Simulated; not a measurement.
**A series of single points on Co**

System: Co (2 atoms in the cell).
Method: DFT, LDA (PW92), plane waves (420 eV) with PAW, scalar-relativistic, no spin polarisation.

The 5 runs differ only in the geometry, by an even scaling of the cell at fixed fractional positions.

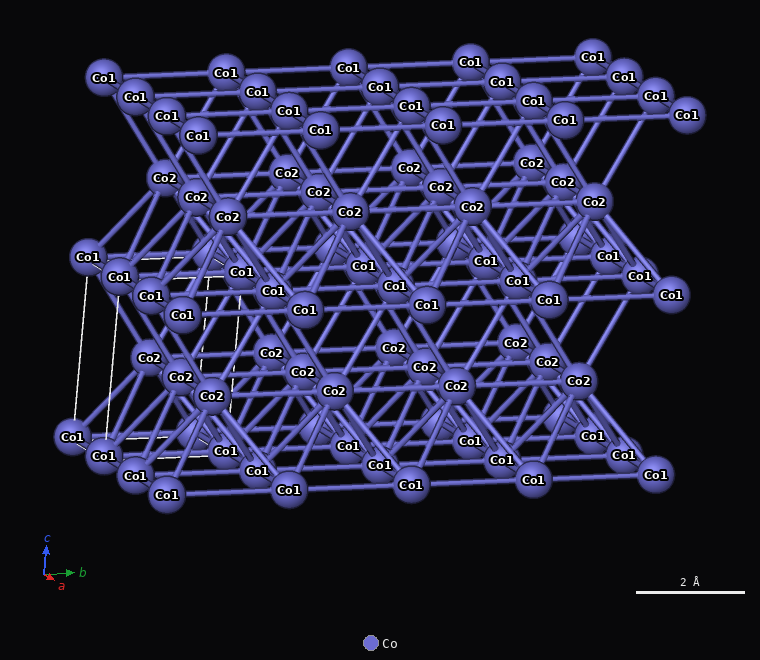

Figure 1. The structure of run 3 (ball-and-stick view of the reduced cell, repeated 3 × 4 × 2, seen slightly off an axis; atoms are numbered from 1 in the order of the input).

## Input of run 3
```yaml
crystal:
  lattice:
    - [-2.6918439944, 2.3432770476, 1.1354926556]
    - [2.3432770476, -2.6918439944, 1.1354926556]
    - [1.9683318631, 1.9683318631, -1.773893657]
  atoms:
    - { symbol: Co, position: [0.9890403338, 0.0109596662, 0.0] }
    - { symbol: Co, position: [0.7609596662, 0.2390403338, 0.5] }
hamiltonian:
  xc: lda
  pseudopotentials:
    kind: paw
    paw:
      Co: "pseudopotentials/Co.paw"
basis:
  ecutwfc: 420
  fft_grid_basis: typed
kpoints:
  mp_grid: { grid: [21, 21, 15], shift: [0, 0, 0] }
magnetization:
  spin_polarized: false
scf:
  occupations: { method: fermi_dirac, width: 0.1 }
  lower_state_search: "off"
output:
  stress: true
```

Lattice vectors (Å) and fractional positions of run 3:
```
  -2.691844    2.343277    1.135493
   2.343277   -2.691844    1.135493
   1.968332    1.968332   -1.773894
Co  0.989040  0.010960 -0.000000
Co  0.760960  0.239040  0.500000
```

Run 4 differs from it as follows:
```diff
-    - [-2.6918439944, 2.3432770476, 1.1354926556]
-    - [2.3432770476, -2.6918439944, 1.1354926556]
-    - [1.9683318631, 1.9683318631, -1.773893657]
+    - [-2.7646315223, 2.4066393166, 1.1661964049]
+    - [2.4066393166, -2.7646315223, 1.1661964049]
+    - [2.0215556051, 2.0215556051, -1.8218597852]
```

## Results, with one run withheld

| run | volume per atom (Å³) | free energy per atom, from the lowest run given (meV) | pressure (GPa) |
| --- | --- | --- | --- |
| 1 | 8.889 | 148.43 | 48.88 |
| 2 | 9.293 | 51.53 | 28.75 |
| 3 | 9.697 | 0.00 | 12.73 |
| 4 | 10.505 | ? | ? |
| 5 | 10.909 | 34.08 | −18.22 |

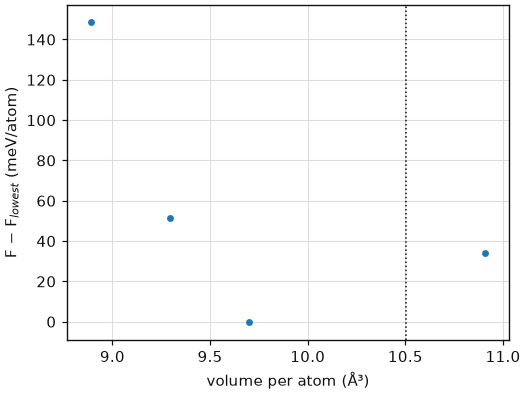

Figure 2. Free energy per atom of the runs given; the dotted line marks run 4.

What should run 4 give?

A quadratic polynomial in V^(−2/3) (the Birch–Murnaghan form), fitted to the 4 runs given, misses them by at most 0.40 meV per atom. With x = V^(−2/3) − 0.22062 Å⁻², it reads F = 3.788 + 6043.1 x + 4.5009e+05 x² (meV per atom). At run 4 it gives −3.25 meV per atom, and the run itself gives −2.09. The slope of the fit gives a pressure −dF/dV of −10.35 GPa there, and the run prints −10.16 GPa. The two needn't agree exactly: the fit is approximate, and the printed stress is taken on a finite basis. The fit has its minimum at 10.108 Å³ per atom, where V d²F/dV² gives 290 GPa. Cell shape and fractional positions are held, so this is the stiffness under even scaling; the relaxed bulk modulus wasn't computed. So low a polynomial doesn't follow these energies more closely.

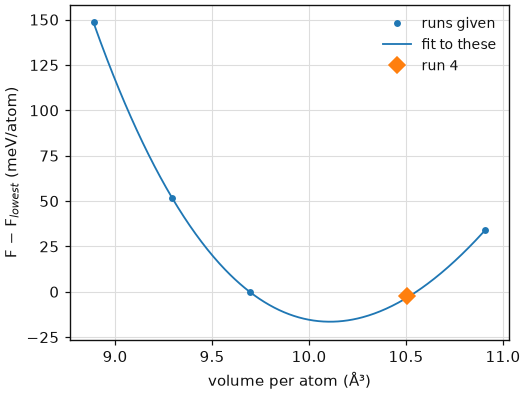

Figure 3. The fit and the withheld run.

## Output, shortened to warnings, some set-up lines, iterations and results (run 4)
```
Warning: [file] the record states the generating functional pbe (its physics header spells it `PBE`), which answers neither for hamiltonian.xc's functional nor for the lda family's — results may be inconsistent (PPs are generated against a specific XC)
Basis set: ecut = 420 eV, 415 PW (Γ)
Symmetry: 4 space group operations
k-points: 1738 of 6615
Initial density: superposition of atomic densities (neutral atoms: chi_scale 0, normalization atom), corrected by the library's trained network
[...]
SCF iter   1: F=—  HF=-10124.906044 eV  |F-HF|=—  |Δ(HF+E_count)|=         —  Δρ=2.63e-2  dr2=6.15e-2  ethr=1.77e-3  ⟨swp⟩=4.3  Hψ=133913  notcnv=0
SCF iter   2: F=—  HF=-10124.894487 eV  |F-HF|=—  |Δ(HF+E_count)|=   1.16e-2  Δρ=9.08e-3  dr2=7.29e-3  ethr=1.81e-4  ⟨swp⟩=2.9  Hψ=68804  notcnv=0
SCF iter   3: F=—  HF=-10124.893204 eV  |F-HF|=—  |Δ(HF+E_count)|=   1.28e-3  Δρ=1.09e-3  dr2=7.57e-5  ethr=2.14e-5  ⟨swp⟩=2.7  Hψ=64565  notcnv=0
SCF iter   4: F=—  HF=-10124.893176 eV  |F-HF|=—  |Δ(HF+E_count)|=   2.78e-5  Δρ=3.06e-4  dr2=6.51e-6  ethr=2.23e-7  ⟨swp⟩=2.0  Hψ=55547  notcnv=0
SCF iter   5: F=—  HF=-10124.893174 eV  |F-HF|=—  |Δ(HF+E_count)|=   1.84e-6  Δρ=9.16e-5  dr2=5.40e-7  ethr=1.92e-8  ⟨swp⟩=2.0  Hψ=51440  notcnv=0
SCF iter   6: F=—  HF=-10124.893175 eV  |F-HF|=—  |Δ(HF+E_count)|=   4.40e-7  Δρ=3.72e-5  dr2=3.74e-7  ethr=2.94e-10  ⟨swp⟩=5.0  Hψ=160407  notcnv=0
SCF iter   7: F=-10124.893175 eV  HF=-10124.893175 eV  |F-HF|=5.02e-10  |Δ(HF+E_count)|=   1.21e-7  Δρ=3.37e-6  dr2=7.23e-10  ethr=2.94e-10  ⟨swp⟩=3.0  Hψ=154790  notcnv=0
SCF 1 converged in 7 iterations: F = -10124.893175 eV  dr2 = 7.23e-10
SCF converged after 7 iterations
Free energy (F): -10124.893175 eV
Harris-Foulkes:  -10124.893175 eV  (|F-HF|=5.02e-10)
Internal energy: -10124.748753 eV  (E = F + TS)
E sigma→0 (E₀):  -10124.820964 eV
Entropy (-TS):   -0.144422 eV (-72.211 meV/atom)
Fermi energy:    18.927514 eV
--- Per-component energies (eV) ---
  E_band       = -473.588707
  E_kinetic    = 913.643938
  E_local      = -5688.369626  (includes V_loc(G=0)·N_el)
  E_nonlocal   = 917.458699
  E_hartree    = 2386.828107
  E_xc         = -316.643110
  E_vxc        = -411.082830  (∫ρ·V_xc dr)
  E_paw        = -2904.690454  (= ΣΔE_a)
  E_vpaw       = -978.894518  (= ΣTr[D̂ρ^β])
  E_aug_tail   = 0.000064  (compensation charges beyond the density's cutoff)
  E_ewald      = -5433.812871
  E_core_change = 0.836501  (= ΣΔE_core)
  E_smearing   = -0.144422  (= −TS)
  E_closure    = -0.000000  (closes the sum)
  Σ components = -10124.893175   (vs F -10124.893175, Δ=0.00e0)
--- Stress (GPa, compression-positive) ---
      -10.567905       0.138203      -0.175307
        0.138203     -10.567905      -0.175307
       -0.175307      -0.175307      -9.344931
  P = ⅓ Tr σ = -10.1602 GPa (-101.602 kbar)
```

Warnings of the run: the PAW datasets were made with another functional. The run has no spin polarisation, so a magnetic state may lie lower.

Timing: 5 timed runs behind this (inputs of 2 atoms) took 20 to 31 s of wall time each (median 25 s), on 2 threads (processor not recorded). The program was a development build.
